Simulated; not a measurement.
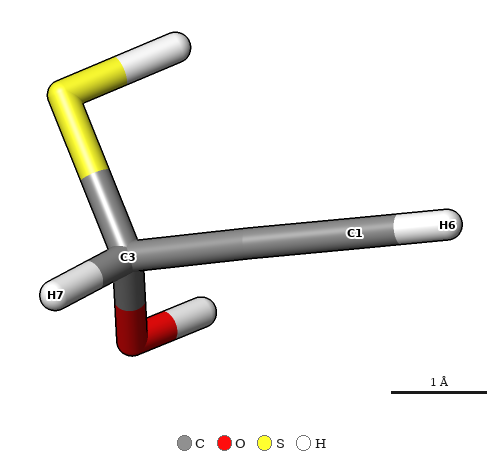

The input geometry (stick view, seen at a tilt; atoms are numbered from 1 in the order of the input). Bond lengths as drawn: C–C 1.22 to 1.46 Å, C–H 1.08 to 1.11 Å, C–O 1.40 Å, C–S 1.88 Å, H–O 0.98 Å and H–S 1.36 Å.

# Geometry relaxation of C$_{3}$H$_{4}$OS

- system: C$_{3}$H$_{4}$OS, SMILES C#CC(O)S
- method: RKS PBE-D4/def2-SVP

Figures and captions count atoms from 1; the log counts them from 0 in places.

The input:
```yaml
crystal:
  periodic: [false, false, false]
  atoms:
    - { symbol: C, position_ang: [-0.363107, 1.433365, -1.345111] }
    - { symbol: C, position_ang: [0.123441, 0.626134, -0.56488] }
    - { symbol: C, position_ang: [0.653878, -0.396047, 0.337421] }
    - { symbol: O, position_ang: [0.542368, -1.696217, -0.172054] }
    - { symbol: S, position_ang: [-0.078021, -0.156531, 2.048068] }
    - { symbol: H, position_ang: [-0.779824, 2.159555, -2.029316] }
    - { symbol: H, position_ang: [1.736493, -0.223607, 0.515563] }
    - { symbol: H, position_ang: [-0.394619, -1.834044, -0.412325] }
    - { symbol: H, position_ang: [-1.35211, 0.041093, 1.605434] }
basis:
  gaussian: { orbitals: def2-SVP }
hamiltonian:
  xc: pbe
  dispersion: d4
output:
  forces: true
relax:
  f_tol: 0.003
  max_steps: 120
```

Hardware: 1 thread of Arm Neoverse V1, 24 GiB of memory available, shared host.

Run as:
```bash
dft run input.yaml --threads 1 --pin off --max-ram 2560MiB --backend cpu --events-out ev --progress --plain --runs-dir out
```

Output:
```
The last accepted step is kept in [file] (removed where the run ends without a failure and the disk answers)
Engine: dft, aarch64-unknown-linux-gnu
Functional definition: PBE
  parameter kappa = 0.804
  parameter beta = 0.06672455060314922
  exchange = pbe_x(kappa = kappa, mu = beta*pi^2/3)
  correlation = pbe_c(beta = beta)
1054 factors; their error is unknown
mean field evaluation 1: about -16030.2167 eV, gradient 5.6e1 eV
mean field evaluation 2: about -16013.9350 eV, gradient 1.0e2 eV
mean field evaluation 4: about -16037.8167 eV, gradient 6.9e0 eV
mean field evaluation 8: about -16037.9254 eV, gradient 1.3e-1 eV
mean field evaluation 16: about -16037.8794 eV, gradient 8.1e-4 eV
mean field -16037.87936982 eV, -589.3811959757 hartree, gradient 6.8e-5 eV, S^2 0.000000; 0 other end points of the search recorded, 0 dependent functions left out
the calculation of the forces begins
reference -16037.87939922 eV, -589.3811970561 hartree; 23, 23 occupied and 71, 71 virtual orbitals, 1054 factors
relax step   1: F+E_penalty+E_count = -16038.06957571 eV  Δ(F+E_penalty+E_count) = +0.000e0 eV  max|allowed force component| = 1.283e-2 eV/Å  Δτ_max = 0.0000 Å  (28 SCF iters, accepted)
these checks for a lower state are left out or cut short: starts, cluster_reference, orbital_swaps, neighbouring_geometries, increment
1054 factors; their error is unknown
mean field -16037.87936293 eV, -589.3811957228 hartree, gradient 6.0e-5 eV, S^2 0.000000; 0 other end points of the search recorded, 0 dependent functions left out
the calculation of the forces begins
reference -16037.87939233 eV, -589.3811968030 hartree; 23, 23 occupied and 71, 71 virtual orbitals, 1054 factors
relax step   2: F+E_penalty+E_count = -16038.06958431 eV  Δ(F+E_penalty+E_count) = -8.601e-6 eV  max|allowed force component| = 5.216e-3 eV/Å  Δτ_max = 0.0013 Å  (21 SCF iters, accepted)
these checks for a lower state are left out or cut short: starts, cluster_reference, orbital_swaps, neighbouring_geometries, increment
1054 factors; their error is unknown
mean field -16037.87935872 eV, -589.3811955680 hartree, gradient 3.6e-5 eV, S^2 0.000000; 0 other end points of the search recorded, 0 dependent functions left out
the calculation of the forces begins
reference -16037.87938812 eV, -589.3811966483 hartree; 23, 23 occupied and 71, 71 virtual orbitals, 1054 factors
relax step   3: F+E_penalty+E_count = -16038.06958591 eV  Δ(F+E_penalty+E_count) = -1.600e-6 eV  max|allowed force component| = 2.120e-3 eV/Å  Δτ_max = 0.0005 Å  (20 SCF iters, accepted)
1054 factors; their error is unknown
mean field evaluation 32: about -16037.8166 eV, gradient 6.9e0 eV
```

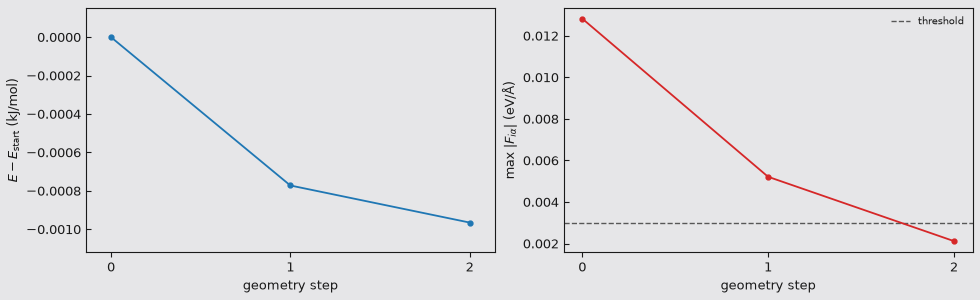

Progress of the relaxation, step by step (the first geometry is step 0 here and step 1 in the log). After 2 geometry steps the energy has fallen by next to nothing (0.0 kJ/mol). The largest force component goes from 0.013 to 0.0021 eV/Å. No atom moves by more than 0.005 Å after the best rigid fit.

```
mean field -16037.87935872 eV, -589.3811955680 hartree, gradient 3.6e-5 eV, S^2 0.000000; 1 other end points of the search recorded, 0 dependent functions left out
the calculation of the forces begins
reference -16037.87938812 eV, -589.3811966483 hartree; 23, 23 occupied and 71, 71 virtual orbitals, 1054 factors
Total energy: -16038.06961530 eV, -589.3881873684 hartree
Atom 0 at    -0.363336     1.433150    -1.345161 Å, force    -0.001499    -0.001596    -0.000495 eV/Å
Atom 1 at     0.123495     0.626302    -0.564723 Å, force     0.001971     0.002120     0.000414 eV/Å
Atom 2 at     0.654148    -0.395731     0.337720 Å, force    -0.001360    -0.001927     0.000286 eV/Å
Atom 3 at     0.541845    -1.695638    -0.171454 Å, force    -0.000755     0.000368    -0.000083 eV/Å
Atom 4 at    -0.077856    -0.156226     2.048034 Å, force     0.000969     0.000491     0.000316 eV/Å
Atom 5 at    -0.780076     2.159111    -2.029463 Å, force     0.000314     0.000607    -0.000003 eV/Å
Atom 6 at     1.736810    -0.224364     0.515949 Å, force     0.000033     0.000451     0.000252 eV/Å
Atom 7 at    -0.395025    -1.832942    -0.412726 Å, force     0.000565    -0.000389    -0.000410 eV/Å
Atom 8 at    -1.351505     0.040039     1.604624 Å, force    -0.000238    -0.000125    -0.000276 eV/Å
Dipole moment:    -0.306641     0.117461    -0.239813 e Å
```

Trajectory as extended XYZ (Å, eV, eV/Å), 3 frames, from step=1 to step=3:
```
9
Properties=species:S:1:pos:R:3:forces:R:3 step=1 energy=-16038.06958
C    -0.3631    1.4334   -1.3451   -0.0028  -0.0003  -0.0022
C     0.1234    0.6261   -0.5649   -0.0027   0.0016  -0.0012
C     0.6539   -0.3960    0.3374    0.0036  -0.0040   0.0008
O     0.5424   -1.6962   -0.1721    0.0013   0.0128   0.0069
S    -0.0780   -0.1565    2.0481   -0.0048  -0.0007  -0.0060
H    -0.7798    2.1596   -2.0293    0.0020  -0.0013   0.0020
H     1.7365   -0.2236    0.5156   -0.0026  -0.0046   0.0011
H    -0.3946   -1.8340   -0.4123   -0.0023  -0.0017  -0.0019
H    -1.3521    0.0411    1.6054    0.0084  -0.0018   0.0006
9
Properties=species:S:1:pos:R:3:forces:R:3 step=2 energy=-16038.06958
C    -0.3633    1.4333   -1.3451   -0.0020  -0.0014  -0.0009
C     0.1234    0.6263   -0.5648    0.0009   0.0017   0.0004
C     0.6540   -0.3958    0.3376    0.0016  -0.0039   0.0017
O     0.5420   -1.6959   -0.1716   -0.0002   0.0052   0.0014
S    -0.0779   -0.1565    2.0481   -0.0030   0.0011  -0.0034
H    -0.7800    2.1593   -2.0294    0.0008   0.0001   0.0005
H     1.7367   -0.2241    0.5159   -0.0007  -0.0011  -0.0006
H    -0.3949   -1.8333   -0.4124   -0.0002  -0.0010  -0.0009
H    -1.3515    0.0404    1.6045    0.0029  -0.0008   0.0017
9
Properties=species:S:1:pos:R:3:forces:R:3 step=3 energy=-16038.06959
C    -0.3633    1.4331   -1.3452   -0.0015  -0.0016  -0.0005
C     0.1235    0.6263   -0.5647    0.0020   0.0021   0.0004
C     0.6541   -0.3957    0.3377   -0.0014  -0.0019   0.0003
O     0.5418   -1.6956   -0.1715   -0.0008   0.0004  -0.0001
S    -0.0779   -0.1562    2.0480    0.0010   0.0005   0.0003
H    -0.7801    2.1591   -2.0295    0.0003   0.0006   0.0000
H     1.7368   -0.2244    0.5159    0.0000   0.0005   0.0003
H    -0.3950   -1.8329   -0.4127    0.0006  -0.0004  -0.0004
H    -1.3515    0.0400    1.6046   -0.0002  -0.0001  -0.0003
```

Key numbers:

| quantity | value |
| --- | --- |
| outcome | converged |
| total energy | −16038.0696 eV |
| mean-field energy | −16037.8794 eV |
| largest force (length of the vector) at the end | 0.003 eV/Å |
| wall time | 11 s |
| peak memory | 0.12 GiB |
